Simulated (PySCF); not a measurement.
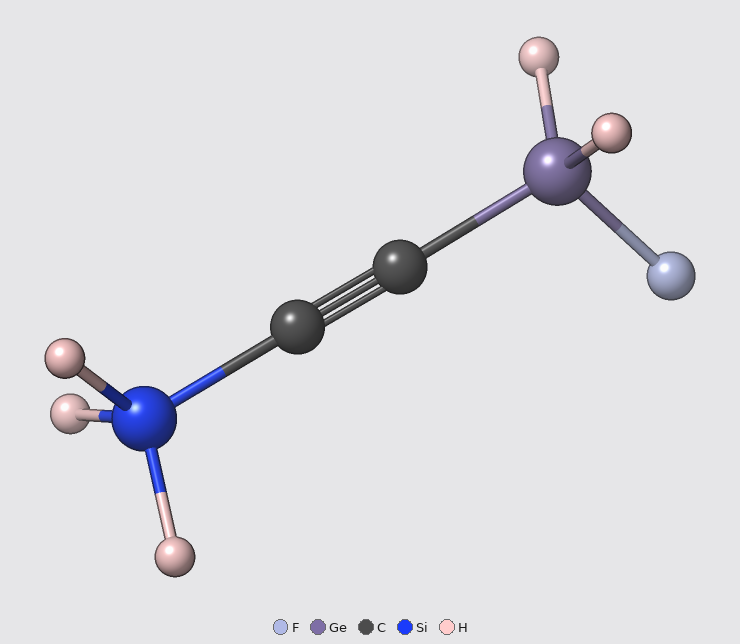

Rendered structure (ball-and-stick style).

The geometry was computed by an optimisation with PBE0-D3(BJ)/def2-SVP. No frequency run is at hand to confirm it as a minimum.

> Give the formula.

C2H5FGeSi, 10 atoms: 2 carbon, 5 hydrogen, 1 fluorine, 1 germanium and 1 silicon.

> Count the bonded pairs by element.

3 Si–H, 2 Ge–H, 1 F–Ge, 1 C–Ge, 1 C–C, 1 C–Si.

> What is its SMILES?

[F][GeH2][C]#C[SiH3]

> Name functional groups in it.

Among them: alkyne, Si–H bond.

Time and hardware: the PBE0-D3(BJ)/def2-SVP geometry optimisation behind this (10 atoms in its input) took 35 s (wall time) on one thread (processor not recorded).
